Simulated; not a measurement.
# States layer by layer in H-CC-F chair under graphene

The density of states of H-CC-F chair under graphene, projected onto the atoms of each layer (PBE-D3(BJ), 66 × 66 k-points in the plane). Symbols along the top name the layers, the dashed line is the Fermi level. The brightest or darkest 1 % of values share one colour.

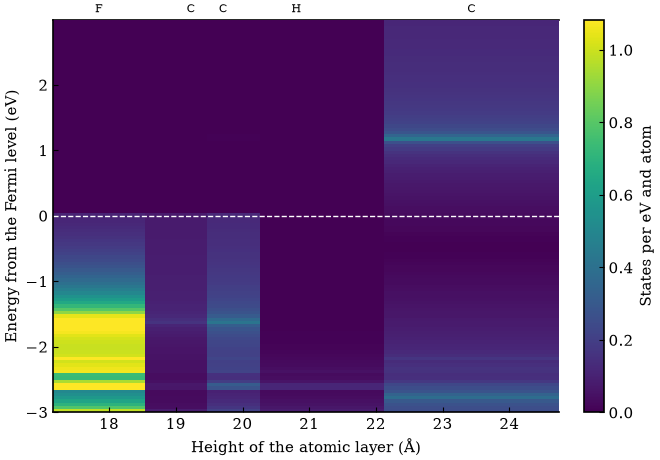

Within 1 eV of the Fermi level the F layer at 17.9 Å has the most states, 0.11 per eV and atom, and the H layer at 20.8 Å the fewest, 0.00. Both sheets share one cell in the plane, so at least one of them is strained.

Unless a measurement is named, the values are calculated.

Cost of the run (SCF, bands and DOS, PBE-D3(BJ), HC4F, 6 atoms, k-mesh 66×66×1, cutoff 420 eV): 48 s of wall time on 4 threads of AMD EPYC 7R13 (Zen 3), shared host.
